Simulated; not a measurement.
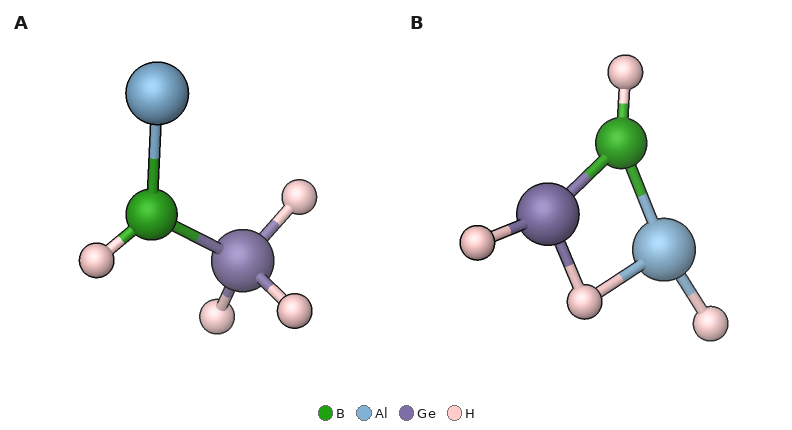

2 stationary structures of one formula. Geometries: PBE0-D4/def2-TZVP. Electronic energies: RHF-CCSD(T) (frozen core)/def2-TZVPP, without zero-point energy. No frequency run is at hand to confirm each as a minimum. Each is one conformer, not always the lowest.

### Which structure is the most stable?

B is lowest (Cs); A lies 17.0 kcal/mol above it (C1).

Give E(B) − E(A) in kcal/mol at these levels too: RHF-CCSD(T) (frozen core)/def2-TZVPP; PBE-D4/def2-TZVPP; PBE0-D4/def2-TZVP; B3LYP-D4/def2-TZVPP; PBE0-D4/def2-TZVPP; r2SCAN-D4/def2-TZVPP; ωB97M-V/def2-TZVPP.

```tsv
level	E(B) − E(A) (kcal/mol)
RHF-CCSD(T) (frozen core)/def2-TZVPP	−17.0
PBE-D4/def2-TZVPP	−24.4
PBE0-D4/def2-TZVP	−21.3
B3LYP-D4/def2-TZVPP	−15.6
PBE0-D4/def2-TZVPP	−21.3
r2SCAN-D4/def2-TZVPP	−26.6
ωB97M-V/def2-TZVPP	−17.1
```

Cost: 14 timed runs behind this (inputs of 7 atoms) needed 2.2 to 77 s of wall time each (median 5.2 s), on 2 threads of Arm Neoverse V1. The hosts were shared, so the times are rough. The program was a development build.
